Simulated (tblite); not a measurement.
# Geometry relaxation of C6H13AlO

C6H13AlO, computed with GFN2-xTB geometry optimisation, gas phase (tblite 0.8.0).

It belongs to a series of runs on one base structure; here: H on C replaced by OC2H5.

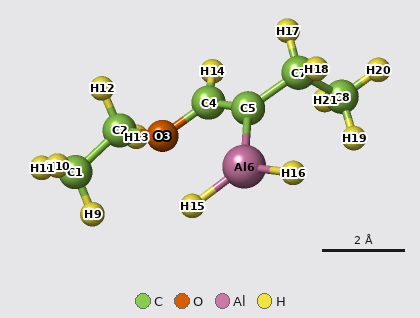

**Figure 1.** The input geometry (ball-and-stick view, seen at a tilt; atoms are numbered from 1 in the order of the input). Sticks mark near contacts.

### Results in brief

- outcome: converged
- total energy: −669.4917 eV
- hardware: 1 CPU thread, shared host
- wall time: 2.4 s
- peak memory: 0.18 GiB

### Input
```
{"job": {"kind": "relax", "xc": "GFN2-xTB", "basis": "xTB"}, "charge": 0, "multiplicity": 1}
C     -3.647800     0.372700    -0.085200
C     -2.322200     1.096700    -0.028500
O     -1.278300     0.148200     0.259500
C      0.046800     0.549500     0.360600
C      1.007400    -0.354500     0.632900
Al     0.589300    -2.292700     0.810500
C      2.448200     0.083000     0.712700
C      3.103900     0.104900    -0.659100
H     -3.633100    -0.392300    -0.888500
H     -3.872400    -0.122800     0.890300
H     -4.466400     1.105500    -0.300800
H     -2.352700     1.856300     0.786800
H     -2.123900     1.593200    -0.981700
H      0.310200     1.587500     0.243000
H     -0.917300    -2.793300     0.690800
H      1.772200    -3.332600     1.090600
H      2.519600     1.095700     1.174500
H      3.010800    -0.620500     1.374800
H      3.067900    -0.909600    -1.112800
H      4.162800     0.419000    -0.564100
H      2.566200     0.823000    -1.324100
```

The first line tells a small driver script what to run in tblite; the rest is the geometry in Å.

Launched with:
```bash
OMP_NUM_THREADS=1 python <driver script> task.json out
```

### Log
```
step      E/eV     max force
  0    -668.43489    1.074
  1    -668.52997    0.464
  2    -668.56327    0.533
  3    -668.58502    0.457
  4    -668.60194    0.239
  5    -668.61501    0.226
  6    -668.63077    0.380
  7    -668.64614    0.340
  8    -668.65709    0.205
  9    -668.66345    0.177
 10    -668.66730    0.137
 11    -668.67050    0.128
 12    -668.67354    0.126
 13    -668.67578    0.120
 14    -668.67708    0.102
 15    -668.67799    0.073
 16    -668.67909    0.091
 17    -668.68065    0.121
 18    -668.68252    0.126
 19    -668.68428    0.096
 20    -668.68576    0.090
 21    -668.68719    0.101
 22    -668.68881    0.114
 23    -668.69063    0.124
 24    -668.69274    0.128
 25    -668.69556    0.140
 26    -668.69987    0.178
 27    -668.70660    0.239
 28    -668.71609    0.357
 29    -668.72730    0.346
 30    -668.73889    0.231
 31    -668.74897    0.199
 32    -668.75980    0.264
 33    -668.76830    0.269
 34    -668.77612    0.226
 35    -668.78238    0.209
 36    -668.78654    0.219
 37    -668.79067    0.204
 38    -668.79428    0.181
 39    -668.80254    0.178
 40    -668.80840    0.195
 41    -668.81723    0.214
 42    -668.82259    0.156
 43    -668.82783    0.148
 44    -668.83265    0.175
 45    -668.83770    0.172
 46    -668.84155    0.157
 47    -668.84441    0.128
 48    -668.84736    0.155
 49    -668.85181    0.240
 50    -668.85772    0.262
 51    -668.86313    0.191
 52    -668.86676    0.114
 53    -668.86980    0.149
 54    -668.87391    0.207
 55    -668.88100    0.255
 56    -668.88966    0.234
 57    -668.89955    0.245
 58    -668.91416    0.278
 59    -668.93809    0.497
 60    -668.97703    0.817
 61    -669.02755    0.720
 62    -669.00107    1.248
 63    -669.10404    0.556
 64    -669.14577    0.549
 65    -669.18787    0.409
 66    -669.23827    0.754
 67    -669.28573    0.654
 68    -669.31633    0.317
 69    -669.34079    0.349
 70    -669.35520    0.217
 71    -669.36432    0.194
 72    -669.38259    0.188
 73    -669.39212    0.215
 74    -669.40173    0.220
 75    -669.41006    0.184
 76    -669.41802    0.156
 77    -669.42395    0.161
 78    -669.42940    0.157
 79    -669.43510    0.168
 80    -669.44077    0.152
 81    -669.44540    0.188
 82    -669.44915    0.153
 83    -669.45230    0.101
 84    -669.45537    0.132
 85    -669.45806    0.121
 86    -669.46013    0.096
 87    -669.46177    0.099
 88    -669.46326    0.083
 89    -669.46456    0.083
 90    -669.46565    0.069
 91    -669.46658    0.076
 92    -669.46739    0.061
 93    -669.46800    0.062
 94    -669.46847    0.048
 95    -669.46896    0.045
 96    -669.46960    0.059
 97    -669.47041    0.060
 98    -669.47127    0.059
 99    -669.47210    0.051
100    -669.47280    0.049
101    -669.47337    0.046
102    -669.47378    0.050
103    -669.47409    0.039
104    -669.47437    0.037
105    -669.47463    0.039
106    -669.47490    0.044
107    -669.47522    0.041
108    -669.47563    0.058
109    -669.47603    0.045
110    -669.47637    0.043
111    -669.47666    0.040
112    -669.47696    0.037
113    -669.47733    0.038
114    -669.47767    0.034
115    -669.47792    0.032
116    -669.47813    0.032
117    -669.47833    0.028
118    -669.47854    0.023
119    -669.47870    0.022
120    -669.47880    0.023
121    -669.47888    0.018
122    -669.47894    0.017
123    -669.47900    0.017
124    -669.47904    0.015
125    -669.47909    0.017
126    -669.47915    0.016
127    -669.47926    0.021
128    -669.47941    0.030
129    -669.47963    0.037
130    -669.47990    0.041
131    -669.48026    0.048
132    -669.48077    0.051
133    -669.48151    0.067
134    -669.48240    0.077
135    -669.48321    0.056
136    -669.48380    0.050
137    -669.48420    0.046
138    -669.48460    0.048
139    -669.48499    0.038
140    -669.48546    0.032
141    -669.48567    0.028
142    -669.48600    0.025
143    -669.48619    0.020
144    -669.48632    0.028
145    -669.48644    0.025
146    -669.48655    0.025
147    -669.48668    0.028
148    -669.48679    0.023
149    -669.48693    0.023
150    -669.48715    0.032
151    -669.48737    0.038
152    -669.48753    0.029
153    -669.48766    0.044
154    -669.48784    0.032
155    -669.48813    0.028
156    -669.48860    0.053
157    -669.48898    0.065
158    -669.48961    0.073
159    -669.49024    0.062
160    -669.49049    0.072
161    -669.49105    0.086
162    -669.49140    0.053
163    -669.49158    0.018
164    -669.49166    0.014
165    -669.49170    0.012
166    -669.49173    0.011
167    -669.49175    0.010
```

### Trajectory as extended XYZ (Å, eV, eV/Å), 5 of the 168 frames kept, from step=0 to step=167
```
21
Properties=species:S:1:pos:R:3:forces:R:3 step=0 energy=-668.43489
C    -3.6478    0.3727   -0.0852   -0.8780  -0.3300   0.0610
C    -2.3222    1.0967   -0.0285    0.7940  -0.0300   0.7220
O    -1.2783    0.1482    0.2595    0.4420   0.3150  -0.0830
C     0.0468    0.5495    0.3606   -0.4000  -0.7520   0.1300
C     1.0074   -0.3545    0.6329   -0.4910  -0.1740  -0.1180
Al    0.5893   -2.2927    0.8105   -0.3680   0.0210  -0.0200
C     2.4482    0.0830    0.7127    0.2970   0.3780   0.7190
C     3.1039    0.1049   -0.6591    0.1990   0.1220  -0.5480
H    -3.6331   -0.3923   -0.8885   -0.0300   0.4460   0.5780
H    -3.8724   -0.1228    0.8903    0.2390   0.3490  -0.8400
H    -4.4664    1.1055   -0.3008    0.7090  -0.6240   0.1640
H    -2.3527    1.8563    0.7868    0.0890  -0.2010  -0.3700
H    -2.1239    1.5932   -0.9817    0.1030   0.0950  -0.0800
H     0.3102    1.5875    0.2430   -0.3970   0.5010  -0.1210
H    -0.9173   -2.7933    0.6908    0.4890  -0.0640   0.0530
H     1.7722   -3.3326    1.0906   -0.3600   0.2770  -0.0790
H     2.5196    1.0957    1.1745    0.0090  -0.5020  -0.2400
H     3.0108   -0.6205    1.3748   -0.3300   0.3100  -0.3890
H     3.0679   -0.9096   -1.1128   -0.0050   0.6530   0.2160
H     4.1628    0.4190   -0.5641   -0.5940  -0.1800  -0.1830
H     2.5662    0.8230   -1.3241    0.4820  -0.6120   0.4270
21
Properties=species:S:1:pos:R:3:forces:R:3 step=42 energy=-668.82259
C    -3.4843    0.1241   -0.0313   -0.0010  -0.0490   0.0390
C    -2.1696    0.8859    0.0427   -0.0130  -0.0870   0.0210
O    -1.0925    0.0147    0.3424    0.0230  -0.0050   0.0240
C     0.1586    0.6258    0.4454    0.0260   0.0430  -0.0100
C     1.1468   -0.2379    0.6507    0.0130  -0.0220   0.0050
Al   -0.0436   -1.8957    0.6649    0.0700  -0.0770  -0.0020
C     2.5791    0.2303    0.7114    0.0490  -0.0670   0.0040
C     3.1955    0.1301   -0.6826    0.0080  -0.0240  -0.0470
H    -3.4630   -0.6245   -0.8212    0.0920   0.1060  -0.0290
H    -3.6796   -0.3984    0.9019    0.0620   0.0620   0.0650
H    -4.2961    0.8254   -0.2201    0.0640  -0.0670  -0.0110
H    -2.2161    1.6529    0.8335   -0.0850  -0.0160  -0.1150
H    -1.9628    1.3724   -0.9236   -0.0690   0.0340   0.0790
H     0.1860    1.7053    0.3492   -0.0680   0.1400  -0.0040
H    -1.4765   -2.4053    0.3839   -0.0620   0.0700  -0.0630
H     0.7790   -3.1393    1.0622    0.0210   0.0650   0.0510
H     2.6498    1.2622    1.0746   -0.0990  -0.0320  -0.0420
H     3.1572   -0.4003    1.3856   -0.0460  -0.1010   0.0850
H     3.0354   -0.8725   -1.0743    0.0080  -0.0330  -0.0340
H     4.2664    0.3212   -0.6563   -0.0270   0.0600   0.0140
H     2.7216    0.8406   -1.3564    0.0330   0.0010  -0.0310
21
Properties=species:S:1:pos:R:3:forces:R:3 step=84 energy=-669.45537
C    -3.4294   -0.0279    0.0569    0.0220   0.0190   0.0040
C    -2.2078    0.8672    0.1657    0.0970  -0.0190   0.0340
O    -1.0875    0.0506    0.4271    0.0240  -0.1250   0.0350
C     0.2024    0.6570    0.5701   -0.0770  -0.0280  -0.0760
C     1.1876   -0.2352    0.4792   -0.0270   0.0040   0.0150
Al   -0.2784   -1.6606    0.4936    0.0630   0.0470   0.0440
C     2.6253    0.1877    0.5782    0.0520   0.0050  -0.0260
C     3.3317    0.0453   -0.7717    0.0150  -0.0020  -0.0420
H    -3.2745   -0.7665   -0.7278    0.0180   0.0400  -0.0080
H    -3.5849   -0.5576    0.9935    0.0120   0.0050   0.0320
H    -4.3109    0.5643   -0.1712   -0.0080  -0.0040  -0.0080
H    -2.3214    1.5923    0.9821   -0.0610   0.0110   0.0220
H    -2.0454    1.4170   -0.7701   -0.0270   0.0150  -0.0280
H     0.1843    1.7259    0.7508    0.0090   0.0270  -0.0550
H    -0.6782   -2.4723   -0.7611   -0.0310   0.0140  -0.0920
H    -0.6744   -2.1956    1.9032    0.0100   0.0200   0.0000
H     2.7060    1.2307    0.9036   -0.0260  -0.0100   0.0610
H     3.1253   -0.4472    1.3132    0.0320   0.0220  -0.0120
H     3.2163   -0.9627   -1.1660   -0.0230  -0.0010   0.0630
H     4.3950    0.2618   -0.6737   -0.0440  -0.0180   0.0310
H     2.9100    0.7426   -1.4933   -0.0310  -0.0200   0.0070
21
Properties=species:S:1:pos:R:3:forces:R:3 step=125 energy=-669.47909
C    -3.4109   -0.0445    0.0821   -0.0010  -0.0010  -0.0030
C    -2.2046    0.8688    0.1989    0.0050  -0.0040   0.0060
O    -1.0681    0.0561    0.3799    0.0000  -0.0020   0.0020
C     0.2155    0.6737    0.4914   -0.0030  -0.0010  -0.0010
C     1.1984   -0.2216    0.5718   -0.0110   0.0100   0.0090
Al   -0.2544   -1.6472    0.4696    0.0060   0.0020  -0.0110
C     2.6340    0.2163    0.6343   -0.0010   0.0010  -0.0060
C     3.2868    0.0101   -0.7324    0.0060   0.0000  -0.0030
H    -3.2487   -0.7487   -0.7314   -0.0100  -0.0020  -0.0090
H    -3.5352   -0.6082    1.0039    0.0000  -0.0010   0.0000
H    -4.3103    0.5322   -0.1139   -0.0010   0.0050   0.0120
H    -2.3130    1.5476    1.0559   -0.0030   0.0030  -0.0010
H    -2.0875    1.4694   -0.7136    0.0050  -0.0050   0.0080
H     0.2013    1.7585    0.5009    0.0060   0.0010   0.0000
H    -0.5490   -2.3342   -0.8955   -0.0010  -0.0010  -0.0010
H    -0.7679   -2.2753    1.7979    0.0020  -0.0010  -0.0020
H     2.7084    1.2712    0.9202   -0.0080   0.0000  -0.0060
H     3.1675   -0.3804    1.3771   -0.0100   0.0070   0.0020
H     3.1890   -1.0301   -1.0366    0.0090   0.0010   0.0050
H     4.3422    0.2716   -0.6985    0.0040  -0.0080   0.0020
H     2.7977    0.6316   -1.4796    0.0060  -0.0030  -0.0030
21
Properties=species:S:1:pos:R:3:forces:R:3 step=167 energy=-669.49175
C    -3.4627   -0.0735    0.1756    0.0030  -0.0010  -0.0030
C    -2.2781    0.8636    0.3237   -0.0030   0.0010   0.0020
O    -1.1017    0.0894    0.2749    0.0000  -0.0010   0.0020
C     0.1609    0.7483    0.3978   -0.0030   0.0010   0.0040
C     1.1774   -0.1112    0.4294   -0.0020   0.0050  -0.0010
Al   -0.2194   -1.5823    0.2272    0.0020  -0.0010   0.0020
C     2.5960    0.3675    0.5371    0.0000   0.0030  -0.0010
C     3.4439   -0.1866   -0.6050    0.0000  -0.0040   0.0010
H    -3.4039   -0.5882   -0.7807    0.0010  -0.0080  -0.0020
H    -3.4371   -0.8176    0.9691   -0.0020   0.0030   0.0010
H    -4.3956    0.4807    0.2293    0.0050   0.0000   0.0010
H    -2.3277    1.3967    1.2827    0.0000   0.0050   0.0010
H    -2.2668    1.6026   -0.4891    0.0030   0.0000  -0.0060
H     0.1089    1.8310    0.4448   -0.0010  -0.0010   0.0080
H    -0.5014   -2.1615   -1.1886    0.0030   0.0040  -0.0030
H    -0.6980   -2.3410    1.5003    0.0020  -0.0010  -0.0040
H     2.6380    1.4625    0.5338   -0.0030   0.0030  -0.0030
H     3.0089    0.0160    1.4861    0.0070   0.0000   0.0070
H     3.3902   -1.2732   -0.6119   -0.0040  -0.0090   0.0010
H     4.4836    0.1143   -0.4935   -0.0030  -0.0010  -0.0020
H     3.0757    0.1795   -1.5605   -0.0040   0.0020  -0.0060
```

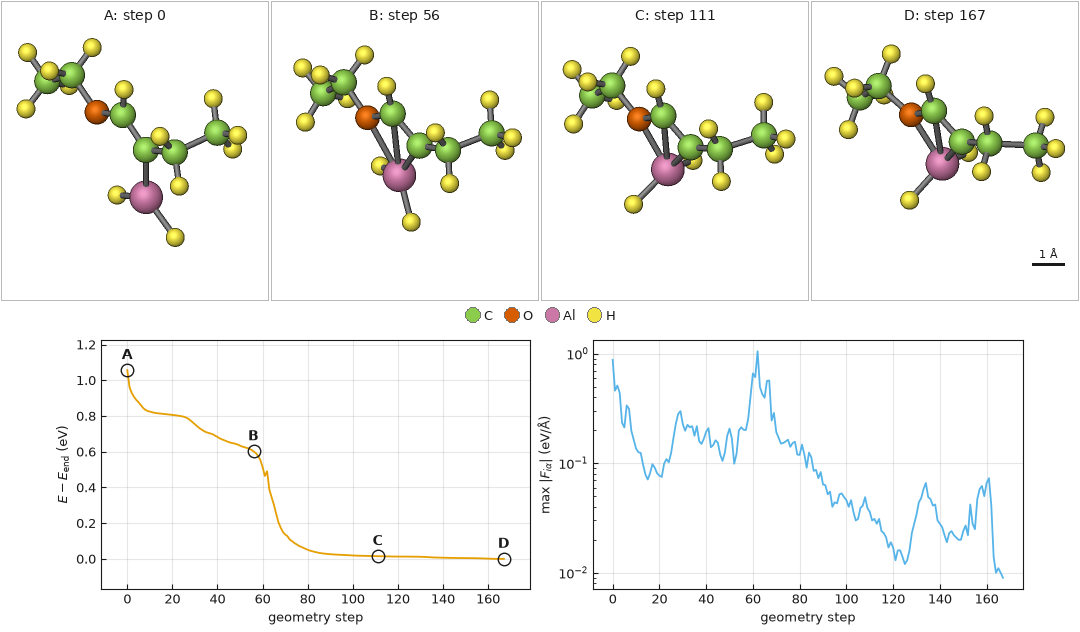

**Figure 2.** Frames of the relaxation (ball-and-stick view, seen at a tilt) above the curves, on which the letters mark them (steps are counted from 0).

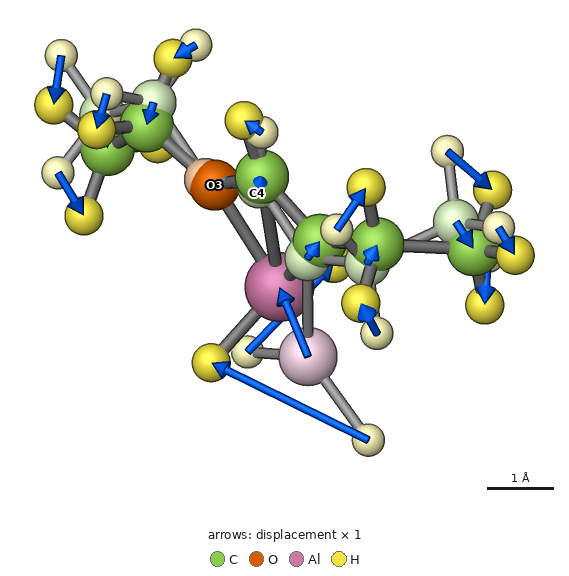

**Figure 3.** Start (faint) and end (solid) with the displacements as blue arrows, at true length (ball-and-stick view, seen at a tilt). The two geometries are laid on each other by the best rigid fit. H16 moves most after the best rigid fit: 2.76 Å. Largest moves by element: H 2.76 Å, Al 1.20 Å, C 0.52 Å, O 0.18 Å. Among the contacts that change: O3–Al6 3.122 → 1.891 Å, C4–Al6 2.928 → 2.368 Å, C5–Al6 1.991 → 2.039 Å, Al6–H16 1.600 → 1.557 Å. New bonds form: O3–Al6 (3.12 → 1.89 Å). Among the angles that change: C4–C5–Al6 121.4° → 86.6°, Al6–C5–C7 118.6° → 152.2°, C5–C4–H14 119.6° → 132.8°. After 167 geometry steps the energy has fallen by 1.057 eV. The largest force component goes from 0.88 to 0.009 eV/Å. (Atoms are counted from 1 in the order of the input.)

Hardware used: one thread of Arm Neoverse N1. The machine was shared with other jobs.
